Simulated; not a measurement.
# Geometry relaxation of ZrO$_{3}$ (part 1 of 3)

System: ZrO$_{3}$ (P2₁/m, 8 atoms in the cell).
Method: DFT PBEsol, scalar-relativistic, plane waves, PAW, no spin polarisation.

It belongs to a series of runs on one base structure; here: cell and atoms relaxed tightly for response. Figures and captions count atoms from 1; the log counts them from 0 in places.

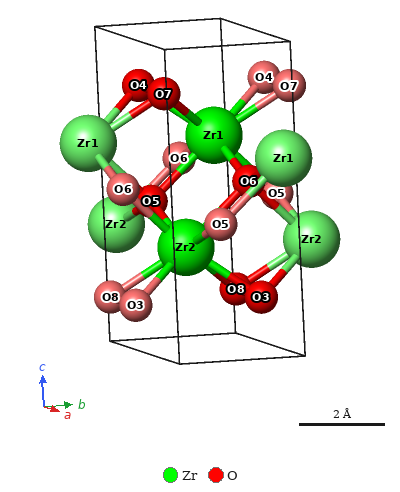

*The starting structure (ball-and-stick view of the cell of the calculation, seen slightly off an axis; neighbours outside the cell are drawn fainter; atoms are numbered from 1 in the order of the input). An atom can appear more than once, as a periodic image.*

**Input**
```yaml
crystal:
  lattice:
    - [4.0566913785, 0.0, 0.0149534781]
    - [0.0, 3.2379510391, 0.0]
    - [-0.90510731, 0.0, 7.3716399813]
  atoms:
    - { symbol: Zr, position: [0.2836894546, 0.75, 0.6559310113] }
    - { symbol: Zr, position: [0.7163105454, 0.25, 0.3440689887] }
    - { symbol: O, position: [0.8630261224, 0.75, 0.1835194842] }
    - { symbol: O, position: [0.1369738776, 0.25, 0.8164805158] }
    - { symbol: O, position: [0.2404552382, 0.25, 0.4555936018] }
    - { symbol: O, position: [0.7595447618, 0.75, 0.5444063982] }
    - { symbol: O, position: [0.5002592329, 0.25, 0.8168122901] }
    - { symbol: O, position: [0.4997407671, 0.75, 0.1831877099] }
basis:
  ecutwfc: 420
kpoints:
  mp_grid: { grid: [6, 8, 4] }
hamiltonian:
  xc: pbesol
scf:
  occupations: { method: fixed }
output:
  forces: true
  stress: true
  eigenvalues: true
  write_density: true
  write_potential: true
  elf: true
  volumetric_format: npy
relax:
  adjacent_minimum: "off"
  f_tol: 0.001
  max_steps: 60
  cell: { stress_tol: 0.01 }
```

Hardware: 4 threads of AMD EPYC (Zen 3), 189 GiB of memory available, shared host.

Run as:
```bash
dft run input.yaml --threads 4 --pin off --max-ram 12288MiB --backend cpu --events-out ev --progress --plain --runs-dir out
```

**The program's output**
```
Engine: dft, x86_64-unknown-linux-gnu
Pseudopotentials: kind: paw
Pseudopotential: Zr, paw, valence charge 12, recommended cutoff 420 eV (normal), Zr.paw
Pseudopotential: O, paw, valence charge 6, recommended cutoff 420 eV (normal), O.paw
Functional definition: PBEsol
  exchange = pbesol_x
  correlation = pbesol_c
Crystal: 8 atoms, lattice volume = 96.873 Å³
Basis set: ecut = 420 eV, 1913 PW (Γ), exchange–correlation on 60×48×100 points (8 copies of the dense FFT grid, shifted against one another)
Bands: 38, of which v1, the nominal top of the filled ones, is band 30 counted from 1 (29 counted from 0)
Symmetry: 4 space group operations
Space group: P21/m (ITA 11), of the structure as read, at distance tolerance 4.6e-5 Å
k-points: 70 of 192
Non-local potential: Zr, projectors of the file, l = 0: 3, l = 1: 2, l = 2: 2, l = 3: 2
Non-local potential: O, projectors of the file, l = 0: 2, l = 1: 2, l = 2: 1
PAW form: soft (Blöchl's): semilocal exchange-correlation on the pseudo side does not see the compensation charge
PAW frozen core: Zr, regenerated for the run's functional, and the local potential with it (the file was generated under x = pbe(κ = 0.804, μ = 0.2195149727645171), c = pbe(β = 0.06672455060314922))
PAW frozen core: O, regenerated for the run's functional, and the local potential with it (the file was generated under x = pbe(κ = 0.804, μ = 0.2195149727645171), c = pbe(β = 0.06672455060314922))
PAW one-centre angular grid: Zr, 590 points (default); XC on 64 Gauss nodes
PAW one-centre angular grid: O, 110 points (default); XC on 64 Gauss nodes
Initial density: superposition of atomic densities (neutral atoms: chi_scale 0, normalization atom), corrected by the library's trained network
Initial wavefunctions: pseudopotential atomic-orbital guess
Functional: x = pbesol(κ = 0.804, μ = 0.12345679012345678), c = pbesol(β = 0.046)
SCF iter   1: F=—  HF=-11626.961963 eV  |F-HF|=—  |Δ(HF+E_count)|=         —  Δρ=2.37e-2  dr2=5.73e-1  ethr=1.77e-3  ⟨swp⟩=4.7  Hψ=9594  notcnv=0  defer=401
preconditioner: auto → Resta (q_TF=auto, 2.519 Å⁻¹)  ε∞=4.0  [insulator: Δε(μ)=3.079 eV  Ē_g=16.301 eV  n_scr=24 (ndim 8)  ℏωp=28.2 eV  f_vac=0.118  ε∞_Penn≈4.0]
SCF iter   2: F=—  HF=-11626.843416 eV  |F-HF|=—  |Δ(HF+E_count)|=   1.19e-1  Δρ=6.04e-3  dr2=2.10e-2  ethr=9.55e-4  ⟨swp⟩=2.0  Hψ=4487  notcnv=0  defer=361
SCF iter   3: F=—  HF=-11626.840177 eV  |F-HF|=—  |Δ(HF+E_count)|=   3.24e-3  Δρ=2.41e-3  dr2=3.44e-3  ethr=3.51e-5  ⟨swp⟩=2.0  Hψ=3757  notcnv=0  defer=418
SCF iter   4: F=—  HF=-11626.840531 eV  |F-HF|=—  |Δ(HF+E_count)|=   3.54e-4  Δρ=7.13e-4  dr2=4.30e-4  ethr=5.73e-6  ⟨swp⟩=2.0  Hψ=4450  notcnv=0  defer=420
SCF iter   5: F=—  HF=-11626.840507 eV  |F-HF|=—  |Δ(HF+E_count)|=   2.42e-5  Δρ=3.23e-4  dr2=9.29e-5  ethr=7.17e-7  ⟨swp⟩=2.0  Hψ=3829  notcnv=0  defer=410
SCF iter   6: F=—  HF=-11626.840501 eV  |F-HF|=—  |Δ(HF+E_count)|=   5.58e-6  Δρ=6.91e-5  dr2=5.55e-6  ethr=1.55e-7  ⟨swp⟩=2.0  Hψ=3728  notcnv=0  defer=177
SCF iter   7: F=—  HF=-11626.840506 eV  |F-HF|=—  |Δ(HF+E_count)|=   4.41e-6  Δρ=3.46e-5  dr2=1.15e-6  ethr=9.25e-9  ⟨swp⟩=2.0  Hψ=3616  notcnv=0  defer=177
SCF iter   8: F=—  HF=-11626.840506 eV  |F-HF|=—  |Δ(HF+E_count)|=   3.32e-7  Δρ=1.55e-5  dr2=2.17e-7  ethr=1.92e-9  ⟨swp⟩=2.0  Hψ=3887  notcnv=0  defer=177
SCF iter   9: F=-11626.840506 eV  HF=-11626.840506 eV  |F-HF|=1.22e-8  |Δ(HF+E_count)|=   7.74e-8  Δρ=3.33e-6  dr2=1.43e-8  ethr=1.67e-10  ⟨swp⟩=16.0  Hψ=20357  notcnv=0
SCF 1 converged in 9 iterations: F = -11626.840506 eV  dr2 = 1.43e-8
  greatest PAW one-centre occupation: 0.996 electrons in one spin orbital (limit 2), on the Zr atom at site 1 (counted from 0), in its partial waves of l = 0
relax step   1: F+E_penalty+E_count = -11626.84050624 eV  Δ(F+E_penalty+E_count) = +0.000e0 eV  max|allowed force component| = 4.000e-3 eV/Å  Δτ_max = 0.0000 Å  P = -0.002 GPa  Ω = 96.873 Å³  (9 SCF iters, dr2 threshold 1.00e-7 eV, accepted)
Crystal: 8 atoms, lattice volume = 96.769 Å³
Initial density: handed on by an earlier stage of this run
Initial wavefunctions: those handed on with the density
iter 1 solved again at ethr=5.84e-7 eV; its pass at ethr=3.10e-3 eV (dr2=3.51e-4 eV) is discarded
SCF iter   1: F=—  HF=-11626.841190 eV  |F-HF|=—  |Δ(HF+E_count)|=         —  Δρ=1.12e-3  dr2=3.60e-4  ethr=5.84e-7  ⟨swp⟩=2.1  Hψ=10141  notcnv=0  defer=420
preconditioner: auto → Resta (q_TF=auto, 2.519 Å⁻¹)  ε∞=4.0  [insulator: Δε(μ)=3.480 eV  Ē_g=16.376 eV  n_scr=24 (ndim 8)  ℏωp=28.2 eV  f_vac=0.117  ε∞_Penn≈4.0]
SCF iter   2: F=—  HF=-11626.841122 eV  |F-HF|=—  |Δ(HF+E_count)|=   6.78e-5  Δρ=5.42e-4  dr2=6.42e-5  ethr=5.84e-7  ⟨swp⟩=2.0  Hψ=3523  notcnv=0  defer=188
SCF iter   3: F=—  HF=-11626.841094 eV  |F-HF|=—  |Δ(HF+E_count)|=   2.81e-5  Δρ=1.63e-4  dr2=1.84e-5  ethr=1.07e-7  ⟨swp⟩=2.0  Hψ=4028  notcnv=0  defer=172
SCF iter   4: F=—  HF=-11626.841090 eV  |F-HF|=—  |Δ(HF+E_count)|=   4.51e-6  Δρ=4.36e-5  dr2=1.40e-6  ethr=3.07e-8  ⟨swp⟩=2.0  Hψ=3575  notcnv=0  defer=172
SCF iter   5: F=—  HF=-11626.841090 eV  |F-HF|=—  |Δ(HF+E_count)|=   2.51e-7  Δρ=2.83e-5  dr2=6.96e-7  ethr=2.33e-9  ⟨swp⟩=2.0  Hψ=3802  notcnv=0  defer=172
SCF iter   6: F=—  HF=-11626.841090 eV  |F-HF|=—  |Δ(HF+E_count)|=   4.32e-8  Δρ=7.31e-6  dr2=4.23e-8  ethr=1.16e-9  ⟨swp⟩=2.0  Hψ=3678  notcnv=0  defer=172
SCF iter   7: F=-11626.841090 eV  HF=-11626.841090 eV  |F-HF|=1.26e-8  |Δ(HF+E_count)|=   4.23e-8  Δρ=4.70e-6  dr2=1.79e-8  ethr=6.07e-11  ⟨swp⟩=14.1  Hψ=21095  notcnv=0
SCF 2 converged in 7 iterations: F = -11626.841090 eV  dr2 = 1.79e-8
relax step   2: F+E_penalty+E_count = -11626.84109008 eV  Δ(F+E_penalty+E_count) = -5.838e-4 eV  max|allowed force component| = 8.691e-3 eV/Å  Δτ_max = 0.0034 Å  P = +0.006 GPa  Ω = 96.769 Å³  energy of the carried Pulay correction = +5.097e-4 eV  (7 SCF iters, dr2 threshold 3.64e-8 eV, accepted)
Crystal: 8 atoms, lattice volume = 96.776 Å³
iter 1 solved again at ethr=7.01e-8 eV; its pass at ethr=3.10e-3 eV (dr2=4.21e-5 eV) is discarded
SCF iter   1: F=—  HF=-11626.841100 eV  |F-HF|=—  |Δ(HF+E_count)|=         —  Δρ=4.23e-4  dr2=4.17e-5  ethr=7.01e-8  ⟨swp⟩=2.0  Hψ=9992  notcnv=0  defer=176
preconditioner: auto → Resta (q_TF=auto, 2.519 Å⁻¹)  ε∞=4.0  [insulator: Δε(μ)=3.491 eV  Ē_g=16.376 eV  n_scr=24 (ndim 8)  ℏωp=28.2 eV  f_vac=0.117  ε∞_Penn≈4.0]
SCF iter   2: F=—  HF=-11626.841067 eV  |F-HF|=—  |Δ(HF+E_count)|=   3.29e-5  Δρ=1.99e-4  dr2=8.45e-6  ethr=6.94e-8  ⟨swp⟩=2.0  Hψ=3636  notcnv=0  defer=172
SCF iter   3: F=—  HF=-11626.841065 eV  |F-HF|=—  |Δ(HF+E_count)|=   2.12e-6  Δρ=8.43e-5  dr2=1.86e-6  ethr=1.41e-8  ⟨swp⟩=2.0  Hψ=3648  notcnv=0  defer=172
SCF iter   4: F=—  HF=-11626.841065 eV  |F-HF|=—  |Δ(HF+E_count)|=   1.07e-7  Δρ=1.61e-5  dr2=1.29e-7  ethr=3.09e-9  ⟨swp⟩=2.0  Hψ=3691  notcnv=0  defer=172
SCF iter   5: F=—  HF=-11626.841065 eV  |F-HF|=—  |Δ(HF+E_count)|=   1.10e-8  Δρ=6.76e-6  dr2=3.73e-8  ethr=2.15e-10  ⟨swp⟩=2.0  Hψ=3855  notcnv=0  defer=172
SCF iter   6: F=-11626.841065 eV  HF=-11626.841065 eV  |F-HF|=9.53e-10  |Δ(HF+E_count)|=  6.15e-10  Δρ=1.33e-6  dr2=1.87e-9  ethr=7.87e-12  ⟨swp⟩=11.4  Hψ=20759  notcnv=0
SCF 3 converged in 6 iterations: F = -11626.841065 eV  dr2 = 1.87e-9
relax step   3: F+E_penalty+E_count = -11626.84106530 eV  Δ(F+E_penalty+E_count) = +2.478e-5 eV  max|allowed force component| = 7.107e-3 eV/Å  Δτ_max = 0.0011 Å  P = -0.024 GPa  Ω = 96.776 Å³  energy of the carried Pulay correction = +4.757e-4 eV  (6 SCF iters, dr2 threshold 4.72e-9 eV, accepted)
Crystal: 8 atoms, lattice volume = 96.759 Å³
iter 1 solved again at ethr=1.02e-8 eV; its pass at ethr=3.10e-3 eV (dr2=6.13e-6 eV) is discarded
SCF iter   1: F=—  HF=-11626.841180 eV  |F-HF|=—  |Δ(HF+E_count)|=         —  Δρ=1.20e-4  dr2=5.80e-6  ethr=1.02e-8  ⟨swp⟩=2.1  Hψ=9231  notcnv=0  defer=159
preconditioner: auto → Resta (q_TF=auto, 2.519 Å⁻¹)  ε∞=4.0  [insulator: Δε(μ)=3.489 eV  Ē_g=16.377 eV  n_scr=24 (ndim 8)  ℏωp=28.2 eV  f_vac=0.117  ε∞_Penn≈4.0]
SCF iter   2: F=—  HF=-11626.841152 eV  |F-HF|=—  |Δ(HF+E_count)|=   2.85e-5  Δρ=5.56e-5  dr2=7.69e-7  ethr=9.67e-9  ⟨swp⟩=2.0  Hψ=3776  notcnv=0  defer=159
SCF iter   3: F=—  HF=-11626.841152 eV  |F-HF|=—  |Δ(HF+E_count)|=   8.96e-8  Δρ=2.51e-5  dr2=1.76e-7  ethr=1.28e-9  ⟨swp⟩=2.0  Hψ=3624  notcnv=0  defer=159
SCF iter   4: F=—  HF=-11626.841152 eV  |F-HF|=—  |Δ(HF+E_count)|=   3.48e-9  Δρ=5.67e-6  dr2=1.92e-8  ethr=2.93e-10  ⟨swp⟩=2.0  Hψ=3667  notcnv=0  defer=159
SCF iter   5: F=-11626.841152 eV  HF=-11626.841152 eV  |F-HF|=2.67e-10  |Δ(HF+E_count)|=  3.00e-10  Δρ=2.20e-6  dr2=2.93e-9  ethr=1.26e-11  ⟨swp⟩=11.7  Hψ=19331  notcnv=0
SCF 4 converged in 5 iterations: F = -11626.841152 eV  dr2 = 2.93e-9
relax step   4: F+E_penalty+E_count = -11626.84115159 eV  Δ(F+E_penalty+E_count) = -8.629e-5 eV  max|allowed force component| = 1.173e-3 eV/Å  Δτ_max = 0.0003 Å  P = +0.002 GPa  Ω = 96.759 Å³  energy of the carried Pulay correction = +5.578e-4 eV  (5 SCF iters, dr2 threshold 7.58e-9 eV, accepted)
Crystal: 8 atoms, lattice volume = 96.760 Å³
iter 1 solved again at ethr=1.14e-7 eV; its pass at ethr=3.10e-3 eV (dr2=6.83e-5 eV) is discarded
SCF iter   1: F=—  HF=-11626.841189 eV  |F-HF|=—  |Δ(HF+E_count)|=         —  Δρ=5.94e-4  dr2=6.88e-5  ethr=1.14e-7  ⟨swp⟩=2.3  Hψ=8998  notcnv=0  defer=172
preconditioner: auto → Resta (q_TF=auto, 2.519 Å⁻¹)  ε∞=4.0  [insulator: Δε(μ)=3.491 eV  Ē_g=16.377 eV  n_scr=24 (ndim 8)  ℏωp=28.2 eV  f_vac=0.117  ε∞_Penn≈4.0]
SCF iter   2: F=—  HF=-11626.841150 eV  |F-HF|=—  |Δ(HF+E_count)|=   3.93e-5  Δρ=2.86e-4  dr2=1.62e-5  ethr=1.14e-7  ⟨swp⟩=2.0  Hψ=3687  notcnv=0  defer=172
SCF iter   3: F=—  HF=-11626.841149 eV  |F-HF|=—  |Δ(HF+E_count)|=   9.36e-7  Δρ=1.25e-4  dr2=3.44e-6  ethr=2.71e-8  ⟨swp⟩=2.0  Hψ=3652  notcnv=0  defer=172
SCF iter   4: F=—  HF=-11626.841148 eV  |F-HF|=—  |Δ(HF+E_count)|=   1.16e-6  Δρ=1.75e-5  dr2=8.15e-8  ethr=5.73e-9  ⟨swp⟩=2.0  Hψ=3645  notcnv=0  defer=172
SCF iter   5: F=—  HF=-11626.841148 eV  |F-HF|=—  |Δ(HF+E_count)|=   3.55e-8  Δρ=2.52e-6  dr2=5.78e-9  ethr=1.36e-10  ⟨swp⟩=2.1  Hψ=3623  notcnv=0  defer=172
SCF iter   6: F=—  HF=-11626.841148 eV  |F-HF|=—  |Δ(HF+E_count)|=  9.97e-10  Δρ=1.25e-6  dr2=1.41e-9  ethr=9.64e-12  ⟨swp⟩=2.0  Hψ=3943  notcnv=0  defer=172
SCF iter   7: F=—  HF=-11626.841148 eV  |F-HF|=—  |Δ(HF+E_count)|=  5.86e-10  Δρ=5.26e-7  dr2=2.38e-10  ethr=2.35e-12  ⟨swp⟩=2.0  Hψ=3528  notcnv=0  defer=172
SCF iter   8: F=-11626.841148 eV  HF=-11626.841148 eV  |F-HF|=2.36e-11  |Δ(HF+E_count)|=  1.53e-10  Δρ=2.59e-7  dr2=5.67e-11  ethr=1.00e-12  ⟨swp⟩=11.1  Hψ=16981  notcnv=0
SCF 5 converged in 8 iterations: F = -11626.841148 eV  dr2 = 5.67e-11
relax step   5: F+E_penalty+E_count = -11626.84114792 eV  Δ(F+E_penalty+E_count) = +3.672e-6 eV  max|allowed force component| = 4.029e-4 eV/Å  Δτ_max = 0.0012 Å  P = +0.000 GPa  Ω = 96.760 Å³  energy of the carried Pulay correction = +5.531e-4 eV  (8 SCF iters, dr2 threshold 8.60e-11 eV, accepted)
Initial wavefunctions: pseudopotential atomic-orbital guess (no wavefunctions were taken with the density)
iter 1 solved again at ethr=2.12e-8 eV; its pass at ethr=3.10e-3 eV (dr2=1.27e-5 eV) is discarded
SCF iter   1: F=—  HF=-11626.840499 eV  |F-HF|=—  |Δ(HF+E_count)|=         —  Δρ=2.87e-5  dr2=6.86e-8  ethr=2.12e-8  ⟨swp⟩=4.0  Hψ=18060  notcnv=0  defer=420
preconditioner: auto → Resta (q_TF=auto, 2.519 Å⁻¹)  ε∞=4.0  [insulator: Δε(μ)=3.491 eV  Ē_g=16.381 eV  n_scr=24 (ndim 8)  ℏωp=28.2 eV  f_vac=0.117  ε∞_Penn≈4.0]
SCF iter   2: F=—  HF=-11626.840471 eV  |F-HF|=—  |Δ(HF+E_count)|=   2.73e-5  Δρ=1.42e-5  dr2=1.59e-8  ethr=1.14e-10  ⟨swp⟩=2.7  Hψ=4568  notcnv=0  defer=330
SCF iter   3: F=—  HF=-11626.840472 eV  |F-HF|=—  |Δ(HF+E_count)|=   1.16e-6  Δρ=3.00e-6  dr2=2.27e-9  ethr=2.66e-11  ⟨swp⟩=2.0  Hψ=3674  notcnv=0  defer=331
SCF iter   4: F=—  HF=-11626.840472 eV  |F-HF|=—  |Δ(HF+E_count)|=   3.52e-8  Δρ=5.04e-7  dr2=1.12e-10  ethr=3.79e-12  ⟨swp⟩=2.0  Hψ=4028  notcnv=0  defer=331
SCF iter   5: F=—  HF=-11626.840472 eV  |F-HF|=—  |Δ(HF+E_count)|=  8.37e-11  Δρ=2.01e-7  dr2=1.65e-11  ethr=1.00e-12  ⟨swp⟩=1.1  Hψ=2523  notcnv=0  defer=331
SCF iter   6: F=—  HF=-11626.840472 eV  |F-HF|=—  |Δ(HF+E_count)|=  2.36e-11  Δρ=8.29e-8  dr2=4.12e-12  ethr=1.00e-12  ⟨swp⟩=12.7  Hψ=14080  notcnv=0
SCF iter   7: F=-11626.840472 eV  HF=-11626.840472 eV  |F-HF|=1.82e-12  |Δ(HF+E_count)|=  5.46e-12  Δρ=3.05e-8  dr2=7.06e-13  ethr=1.00e-12  ⟨swp⟩=5.0  Hψ=9768  notcnv=0
SCF 6 converged in 7 iterations: F = -11626.840472 eV  dr2 = 7.06e-13
relax step   6: F+E_penalty+E_count = -11626.84047247 eV  Δ(F+E_penalty+E_count) = +6.754e-4 eV  max|allowed force component| = 5.890e-4 eV/Å  Δτ_max = 0.0000 Å  P = -0.012 GPa  Ω = 96.760 Å³  stress off target by 1.46e-1 GPa  SCF on the basis re-selected at this cell (its energy is not comparable with the rows above)  (7 SCF iters)
basis re-selected at this cell: Δ(F+E_penalty+E_count) = +6.754e-4 eV, ΔP = -0.012 GPa vs the last step (what re-selecting the basis moved, of the pressure what is left beyond the Pulay correction that the steps carried, after the strain that the cell walked since its last selection, with what the two solves' SCF thresholds leave and, on support functions, any second-order correction that the steps lacked; it is no measure of the basis error at this ecutwfc). This SCF's stress stands 1.46e-1 GPa from its target on what of the cell is left free (relax.cell.stress_tol is 1.00e-2 GPa) and its largest allowed force component is 5.89e-4 eV/Å (relax.f_tol is 1.00e-3 eV/Å): not within both, so this SCF does not close the relaxation
Crystal: 8 atoms, lattice volume = 96.849 Å³
iter 1 solved again at ethr=5.63e-7 eV; its pass at ethr=3.10e-3 eV (dr2=3.38e-4 eV) is discarded
SCF iter   1: F=—  HF=-11626.840027 eV  |F-HF|=—  |Δ(HF+E_count)|=         —  Δρ=1.17e-3  dr2=3.47e-4  ethr=5.63e-7  ⟨swp⟩=2.0  Hψ=10188  notcnv=0  defer=420
preconditioner: auto → Resta (q_TF=auto, 2.519 Å⁻¹)  ε∞=4.0  [insulator: Δε(μ)=3.496 eV  Ē_g=16.379 eV  n_scr=24 (ndim 8)  ℏωp=28.2 eV  f_vac=0.118  ε∞_Penn≈4.0]
SCF iter   2: F=—  HF=-11626.839963 eV  |F-HF|=—  |Δ(HF+E_count)|=   6.48e-5  Δρ=5.67e-4  dr2=6.78e-5  ethr=5.63e-7  ⟨swp⟩=2.1  Hψ=3530  notcnv=0  defer=172
SCF iter   3: F=—  HF=-11626.839940 eV  |F-HF|=—  |Δ(HF+E_count)|=   2.28e-5  Δρ=1.71e-4  dr2=2.07e-5  ethr=1.13e-7  ⟨swp⟩=2.0  Hψ=4028  notcnv=0  defer=172
SCF iter   4: F=—  HF=-11626.839934 eV  |F-HF|=—  |Δ(HF+E_count)|=   5.83e-6  Δρ=4.53e-5  dr2=1.43e-6  ethr=3.45e-8  ⟨swp⟩=2.0  Hψ=3633  notcnv=0  defer=172
SCF iter   5: F=—  HF=-11626.839934 eV  |F-HF|=—  |Δ(HF+E_count)|=   2.65e-7  Δρ=2.55e-5  dr2=5.70e-7  ethr=2.38e-9  ⟨swp⟩=2.0  Hψ=3790  notcnv=0  defer=172
SCF iter   6: F=-11626.839934 eV  HF=-11626.839934 eV  |F-HF|=2.92e-8  |Δ(HF+E_count)|=   9.92e-9  Δρ=6.90e-6  dr2=4.14e-8  ethr=8.91e-11  ⟨swp⟩=13.0  Hψ=22982  notcnv=0
SCF 7 converged in 6 iterations: F = -11626.839934 eV  dr2 = 4.14e-8
relax step   7: F+E_penalty+E_count = -11626.83993434 eV  Δ(F+E_penalty+E_count) = +5.381e-4 eV  max|allowed force component| = 8.350e-4 eV/Å  Δτ_max = 0.0036 Å  P = +0.001 GPa  Ω = 96.849 Å³  energy of the carried Pulay correction = -6.211e-4 eV  (6 SCF iters, dr2 threshold 5.35e-8 eV, accepted)
iter 1 solved again at ethr=2.13e-8 eV; its pass at ethr=3.10e-3 eV (dr2=1.28e-5 eV) is discarded
```

Timing: the PBEsol cell relaxation behind this (8 atoms in its input) took 99 s on 4 threads of AMD EPYC (Zen 3). The machine was shared with other jobs. The program was a development build.
